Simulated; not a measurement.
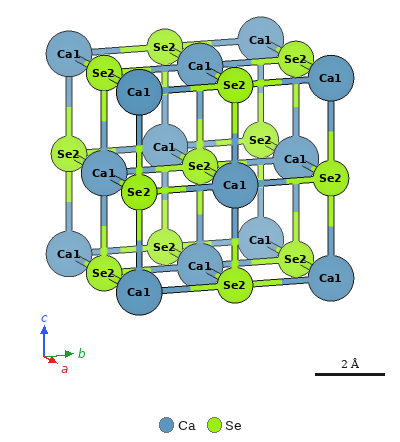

The structure (ball-and-stick view of the cell 4 times as large as that of the calculation, set on its symmetry axes, seen slightly off an axis; atoms are numbered from 1 in the order of the input). An atom can appear more than once, as a periodic image.

# CaSe: Wannier-function calculation

CaSe (Fm-3m, 2 atoms in the cell), computed with maximally localised Wannier functions of PBE bands, plane waves, PAW, no spin polarisation.

The structure was built on a prototype by a generator. The geometry comes from this level: r2SCAN. It belongs to a series of runs on one base structure; here: cation s and anion p, disentangled. Figures and captions count atoms from 1; the log counts them from 0 in places.

### What the program printed
```
scf.n_extra_bands = 6 over 13 filled bands (N_el = 26.0): the run solves 19 bands
Engine: dft, aarch64-unknown-linux-gnu
Pseudopotentials: kind: paw
Pseudopotential: Ca, paw, valence charge 10, recommended cutoff 420 eV (normal), Ca.paw
Pseudopotential: Se, paw, valence charge 16, recommended cutoff 420 eV (normal), Se.paw
Functional definition: PBE
  parameter kappa = 0.804
  parameter beta = 0.06672455060314922
  exchange = pbe_x(kappa = kappa, mu = beta*pi^2/3)
  correlation = pbe_c(beta = beta)
Crystal: 2 atoms, lattice volume = 52.266 Å³
Basis set: ecut = 420 eV, 965 PW (Γ)
Bands: 19, of which v1, the nominal top of the filled ones, is band 13 counted from 1 (12 counted from 0)
Symmetry: 48 space group operations
Space group: Fm-3m (ITA 225), of the structure as read, at distance tolerance 3.7e-5 Å
k-points: 16 of 216
Non-local potential: Ca, projectors of the file, l = 0: 3, l = 1: 2, l = 2: 2
Non-local potential: Se, projectors of the file, l = 0: 2, l = 1: 2, l = 2: 3, l = 3: 1
PAW form: soft (Blöchl's): semilocal exchange-correlation on the pseudo side does not see the compensation charge
PAW one-centre angular grid: Ca, 110 points (default); XC on 64 Gauss nodes
PAW one-centre angular grid: Se, 590 points (default); XC on 64 Gauss nodes
Initial density: superposition of atomic densities (neutral atoms: chi_scale 0, normalization atom), corrected by the library's trained network
Initial wavefunctions: pseudopotential atomic-orbital guess
Functional: x = pbe(κ = 0.804, μ = 0.2195149727645171), c = pbe(β = 0.06672455060314922)
SCF iter   1: F=—  HF=-7290.001175 eV  |F-HF|=—  |Δ(HF+E_count)|=         —  Δρ=5.21e-4  dr2=1.45e-4  ethr=1.77e-3  ⟨swp⟩=4.6  Hψ=1404  notcnv=0  defer=31
preconditioner: auto → none  [insulator: Δε(μ)=2.047 eV  Ē_g=9.401 eV  n_scr=14 (ndim 8)  ℏωp=14.5 eV  f_vac=0.002  ε∞_Penn≈3.4]
SCF iter   2: F=—  HF=-7290.001134 eV  |F-HF|=—  |Δ(HF+E_count)|=   4.14e-5  Δρ=3.14e-4  dr2=9.33e-5  ethr=5.56e-7  ⟨swp⟩=2.1  Hψ=661  notcnv=0  defer=59
SCF iter   3: F=—  HF=-7290.001153 eV  |F-HF|=—  |Δ(HF+E_count)|=   1.89e-5  Δρ=2.11e-4  dr2=3.22e-5  ethr=3.59e-7  ⟨swp⟩=2.8  Hψ=531  notcnv=0  defer=60
SCF iter   4: F=—  HF=-7290.001142 eV  |F-HF|=—  |Δ(HF+E_count)|=   1.03e-5  Δρ=5.19e-5  dr2=1.07e-6  ethr=1.24e-7  ⟨swp⟩=2.4  Hψ=387  notcnv=0  defer=60
iter 5 did not close the SCF: its close was put off for the readings that it lacked (scf_convergence_deferred on its scf_iter line)
SCF iter   5: F=-7290.001143 eV  HF=-7290.001143 eV  |F-HF|=1.14e-7  |Δ(HF+E_count)|=   1.17e-6  Δρ=9.56e-6  dr2=6.94e-8  ethr=4.12e-9  ⟨swp⟩=2.1  Hψ=394  notcnv=0  defer=60
SCF iter   6: F=-7290.001143 eV  HF=-7290.001143 eV  |F-HF|=1.27e-8  |Δ(HF+E_count)|=   3.36e-8  Δρ=3.55e-6  dr2=1.39e-8  ethr=2.67e-10  ⟨swp⟩=5.9  Hψ=1617  notcnv=0
SCF 1 converged in 6 iterations: F = -7290.001143 eV  dr2 = 1.39e-8
  greatest PAW one-centre occupation: 1.000 electrons in one spin orbital (limit 2), on the Se atom at site 1 (counted from 0), in its partial waves of l = 2
```

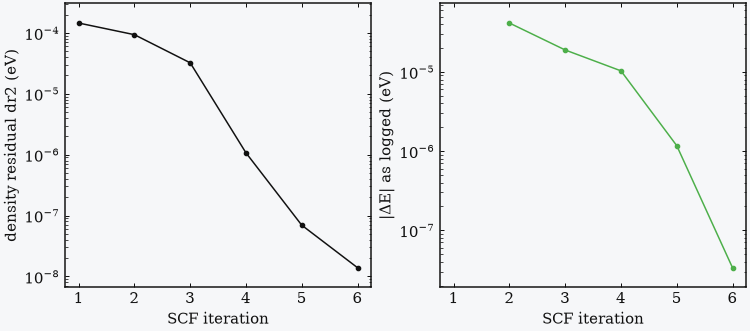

Convergence of the self-consistent field: density residual dr2 and size of the energy change against the SCF iteration. The residual falls at every step.

```
NSCF: frozen V_eff on 62 k-points
NSCF: frozen V_eff on 19 k-points
the Wannier pass solved 19 of the 216 points of its mesh, and has the states at the others by symmetry: states obtained by the crystal's operations at points that were solved too leave a residual of 3.01e-13 eV (read by the count's bands and the next), within 4.17e-6 eV
NSCF: frozen V_eff on 19 k-points
the Wannier pass solved 19 of the 216 points of its mesh, and has the states at the others by symmetry: states obtained by the crystal's operations at points that were solved too leave a residual of 2.32e-13 eV (read by the count's bands and the next), within 4.17e-6 eV
NSCF: frozen V_eff on 19 k-points
the Wannier pass solved 19 of the 216 points of its mesh, and has the states at the others by symmetry: states obtained by the crystal's operations at points that were solved too leave a residual of 3.07e-13 eV (read by the count's bands and the next), within 4.17e-6 eV
SCF converged after 6 iterations
Free energy (F): -7290.001143 eV
Harris-Foulkes:  -7290.001143 eV  (|F-HF|=1.27e-8)
Internal energy: -7290.001143 eV  (E = F + TS)
E sigma→0 (E₀):  -7290.001143 eV
Fermi energy:    6.962378 eV
--- Per-component energies (eV) ---
  E_band       = -513.852514
  E_kinetic    = 398.400953
  E_local      = -3216.858900  (includes V_loc(G=0)·N_el)
  E_nonlocal   = -533.239164
  E_hartree    = 1476.941256
  E_xc         = -243.152723
  E_vxc        = -271.634398  (∫ρ·V_xc dr)
  E_paw        = -2769.035006  (= ΣΔE_a)
  E_vpaw       = 155.600466  (= ΣTr[D̂ρ^β])
  E_aug_tail   = -0.000596  (compensation charges beyond the density's cutoff)
  E_ewald      = -2403.056963
  E_smearing   = -0.000000  (= −TS)
  E_closure    = -0.000000  (closes the sum)
  Σ components = -7290.001143   (vs F -7290.001143, Δ=0.00e0)
--- Band table (eV; the first three rows and the last of 16) ---
  k-point 0: bands = ["-38.8844", "-38.8844", "-38.8791", "-38.8791", "-38.8791", "-32.8310", "-13.8213", "-13.8213", "-13.8213", "-4.8002", "6.9624", "6.9624", "6.9624", "10.2552", "10.6765", "10.6765", "10.6765", "11.2326", "11.2326"]
  k-point 1: bands = ["-38.8844", "-38.8844", "-38.8791", "-38.8791", "-38.8791", "-32.8294", "-13.8489", "-13.8231", "-13.8231", "-4.6452", "5.7927", "6.5834", "6.5834", "10.5874", "11.0268", "11.0268", "11.7261", "11.9139", "11.9139"]
  k-point 2: bands = ["-38.8844", "-38.8844", "-38.8791", "-38.8790", "-38.8790", "-32.8262", "-13.9030", "-13.8267", "-13.8267", "-4.3099", "4.3170", "6.0191", "6.0191", "10.8997", "11.8341", "11.8341", "13.0114", "13.3421", "13.3421"]
  k-point 15: bands = ["-38.8846", "-38.8844", "-38.8791", "-38.8790", "-38.8789", "-32.8223", "-13.8879", "-13.8645", "-13.8572", "-4.1709", "4.7084", "5.4068", "5.4756", "10.2900", "12.1182", "12.2895", "12.7300", "12.9714", "13.9250"]
Wannier search: line search 1 of at most 3000: gauge-dependent spread (as the search counts it) 0.4251752 Å², largest recent change 6.2e-1 Å² and fall left 2.1e-3 Å² against conv_tol 1.0e-8 Å², 0 stops escaped
WARN: [file] by an estimate from the overlaps, the levels of the selected subspace lie 0.031 eV from the frozen bands on average, midway between mesh points. Up to 0.02 eV counts as a good interpolation. More projections, another frozen window or a finer output.wannier.kmesh can bring them closer
```

### File rho_z.tsv
```
# z_ang	rho[e/angstrom^3]
# format = dft-planar-average/11
# lattice	0.000000000	2.967535126	2.967535126
# lattice	2.967535126	0.000000000	2.967535126
# lattice	2.967535126	2.967535126	0.000000000
# sites	2
# site	20	0.000000000	0.000000000	0.000000000
# site	34	2.967535126	2.967535126	2.967535126
0.000000	5.661597e-1
0.139891	5.498115e-1
0.279782	5.027395e-1
0.419673	4.327871e-1
0.559564	3.539525e-1
0.699455	2.828056e-1
0.839346	2.329937e-1
0.979237	2.094414e-1
1.119128	2.110621e-1
1.259019	2.398276e-1
1.398909	3.062897e-1
1.538800	4.323307e-1
1.678691	6.427549e-1
1.818582	9.277603e-1
1.958473	1.198057e0
2.098364	1.312330e0
2.238255	1.198057e0
2.378146	9.277603e-1
2.518037	6.427549e-1
2.657928	4.323307e-1
2.797819	3.062897e-1
2.937710	2.398276e-1
3.077601	2.110621e-1
3.217492	2.094414e-1
3.357383	2.329937e-1
3.497274	2.828056e-1
3.637165	3.539525e-1
3.777056	4.327871e-1
3.916947	5.027395e-1
4.056837	5.498115e-1
```

### File v_z.tsv
```
# z_ang	v_es[eV]	v_tot[eV]
# format = dft-planar-average/11
# xc	pbe
# density_cutoff_ev	1680
# datasets	Ca=:simpson_from_first_knot:soft	Se=:simpson_from_first_knot:soft
# lattice	0.000000000	2.967535126	2.967535126
# lattice	2.967535126	0.000000000	2.967535126
# lattice	2.967535126	2.967535126	0.000000000
# sites	2
# site	20	0.000000000	0.000000000	0.000000000
# site	34	2.967535126	2.967535126	2.967535126
0.000000	9.324358e-1	-8.354189e0
0.139891	1.142150e0	-8.117004e0
0.279782	1.743241e0	-7.439531e0
0.419673	2.652053e0	-6.419599e0
0.559564	3.734585e0	-5.207731e0
0.699455	4.818496e0	-3.990601e0
0.839346	5.698203e0	-2.997662e0
0.979237	6.159679e0	-2.485149e0
1.119128	6.194355e0	-2.489036e0
1.259019	6.030068e0	-2.777957e0
1.398909	5.903684e0	-3.101424e0
1.538800	5.894671e0	-3.361163e0
1.678691	5.951301e0	-3.584466e0
1.818582	6.017915e0	-3.781188e0
1.958473	6.065862e0	-3.911818e0
2.098364	6.083528e0	-3.953509e0
2.238255	6.065862e0	-3.911818e0
2.378146	6.017915e0	-3.781188e0
2.518037	5.951301e0	-3.584466e0
2.657928	5.894671e0	-3.361163e0
2.797819	5.903684e0	-3.101424e0
2.937710	6.030068e0	-2.777957e0
3.077601	6.194355e0	-2.489036e0
3.217492	6.159679e0	-2.485149e0
3.357383	5.698203e0	-2.997662e0
3.497274	4.818496e0	-3.990601e0
3.637165	3.734585e0	-5.207731e0
3.777056	2.652053e0	-6.419599e0
3.916947	1.743241e0	-7.439531e0
4.056837	1.142150e0	-8.117004e0
```

### File wannier.spreads.toml
```
omega_i_ang2 = 11.704774280268694
omega_d_ang2 = 0.017059113878326683
omega_od_ang2 = 0.35491613566685526
omega_total_ang2 = 12.076749529813876
least_projectability = -2.0757517755733736e-17
b_vectors_match_mmn = true
n_iter = 22
converged = true
rejected_fitted_steps = 0
dis_converged = true
dis_n_iter = 45
dis_n_moved = 1
dis_level_miss = 0.03146606633248529

[[wannier]]
r = [2.873945562814576, 2.9198793963539615, 2.9198796676113687]
spread = 2.4602096075961377

[[wannier]]
r = [3.0151898058123594, 3.0611252279824903, 2.919880608336803]
spread = 2.4602097580965925

[[wannier]]
r = [3.015189667084201, 2.9198810499463064, 3.061125381975596]
spread = 2.4602097801837957

[[wannier]]
r = [-1.483661145609561, -1.4838739783045405, -1.483873978259757]
spread = 4.696120383937296

[[curvature_check]]
after_line_search = 9
omega_tilde_before_ang2 = 0.42248239172302643
krylov_steps = 43
lowest_ritz_value_ang2 = -0.11372826912620478
residual_ang2 = 8.656192753573813e-19
settled = true
first_negative_step = 2
curvature_along_ang2 = -0.11355775414127006
angle_rad = 1.2349618549403125
omega_tilde_after_ang2 = 0.3759599509426979
outcome = "escaped"

[[curvature_check]]
after_line_search = 22
omega_tilde_before_ang2 = 0.37197524954518196
krylov_steps = 22
lowest_ritz_value_ang2 = 0.025213482976937214
residual_ang2 = 1.4174849193233705e-10
settled = true
outcome = "no-negative-curvature"
```

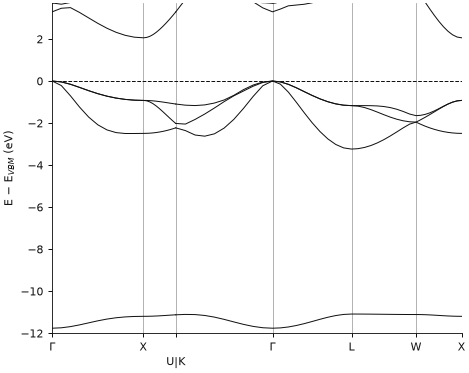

Band structure along Γ–X–U|K–Γ–L–W–X, with energies from the valence-band top. There is a gap of 2.06 eV on this path, indirect, from Γ to X.

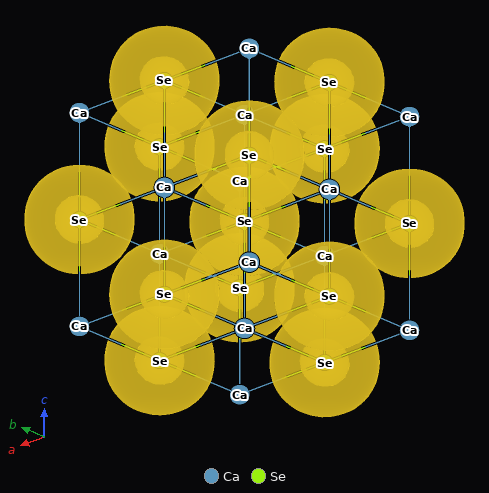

Isosurface of the electron localisation function at 0.7 (yellow), seen at an oblique angle. Only the valence region is drawn (cores and ρ < 0.01 e/Å³ removed). Sticks mark near contacts. The outline is the cell set on symmetry axes. Along the contacts the grid gives the following. Ca–Se (2.97 Å): the ELF is about 0.35 at the midpoint (two separate closed shells). The fields are those of the smooth PAW valence density.

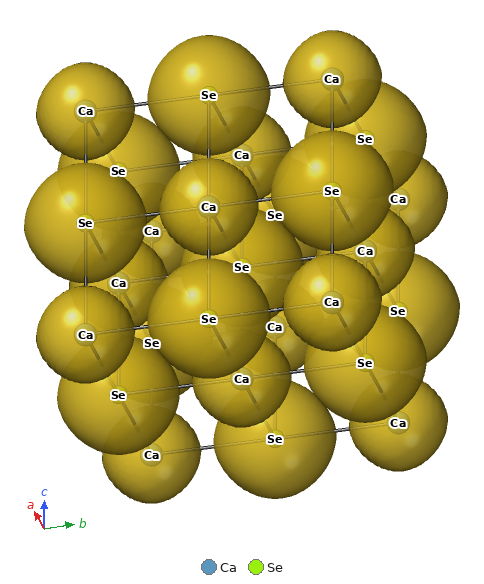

Isosurface of the valence electron density at 0.2 e/Å³ (yellow), seen at an oblique angle. Sticks mark near contacts. The outline is the cell set on symmetry axes. At this value the density breaks into separate islands; it holds about 90 % of the electrons treated as valence (semicore included). It is pinched off along the Ca–Se (2.97 Å) contacts. On the grid the lowest density along these lines, outside the cores, is 0.16 e/Å³ (Ca–Se, 2.97 Å).

The run was set up as follows.

### Input file
```yaml
crystal:
  lattice:
    - [0.0, 2.9675351259, 2.9675351259]
    - [2.9675351259, 0.0, 2.9675351259]
    - [2.9675351259, 2.9675351259, 0.0]
  atoms:
    - { symbol: Ca, position: [0.0, 0.0, 0.0] }
    - { symbol: Se, position: [0.5, 0.5, 0.5] }
kpoints:
  mp_grid: { grid: [6, 6, 6] }
  band_path:
    path:
      - [[0.0, 0.0, 0.0], [0.5, 2.31800196213e-34, 0.5], [0.625, 0.25, 0.625]]
      - [[0.375, 0.375, 0.75], [0.0, 0.0, 0.0], [0.5, 0.5, 0.5], [0.5, 0.25, 0.75], [0.5, 2.31800196213e-34, 0.5]]
    npoints: 10
hamiltonian:
  xc: pbe
scf:
  occupations: { method: fixed }
  n_extra_bands: 6
output:
  forces: false
  stress: false
  eigenvalues: true
  wannier:
    kmesh: [6, 6, 6]
    projections: [{ species: Ca, l: s, shell: 4 }, { species: Se, l: p, shell: 4 }]
    minimise: true
    write_hr: true
    conv_tol: 1.0e-08
    max_iter: 3000
    disentanglement: { window: [-3.04, 21.02], frozen_window: [-0.04, 9.82] }
  write_density: true
  write_potential: true
  elf: true
  volumetric_format: npy
```

### File wannier.win
```
! dft wannier90 interface
! projections by site (counted from 0) and shell: 0 4S, 1 4P
! states of the run's bands (counted from 1): 1-25
num_bands = 25
num_wann  = 4
num_iter  = 2000
conv_tol = 1e-8
conv_window = 5
dis_win_min = -3.04
dis_win_max = 21.02
dis_froz_min = -0.04
dis_froz_max = 9.82
dis_num_iter = 10000
guiding_centres = true
write_hr = true

begin unit_cell_cart
Ang
                      0.0             2.9675351259             2.9675351259
             2.9675351259                      0.0             2.9675351259
             2.9675351259             2.9675351259                      0.0
end unit_cell_cart

begin atoms_frac
Ca                       0.0                      0.0                      0.0
Se                       0.5                      0.5                      0.5
end atoms_frac

mp_grid = 6 6 6
```

Launched with:
```bash
dft run input.yaml --threads 4 --pin off --max-ram 3686MiB --backend cpu --events-out ev --progress --plain --runs-dir out
```

### Results in brief

| quantity | value |
| --- | --- |
| outcome | converged |
| space group (tolerance 0.01 Å) | Fm-3m (225) |
| electrons treated | 26 |
| free energy | −7290.0011 eV |
| total spread of the Wannier functions | 12.077 Å² |
| Fermi energy | 6.962 eV |
| gap on the k-point mesh | 2.06 eV |
| hardware | 4 threads of Arm Neoverse V2, 24 GiB of memory available, shared host |
| wall time | 2.9 s (CPU time 9 s) |
| peak memory | 0.41 GiB |
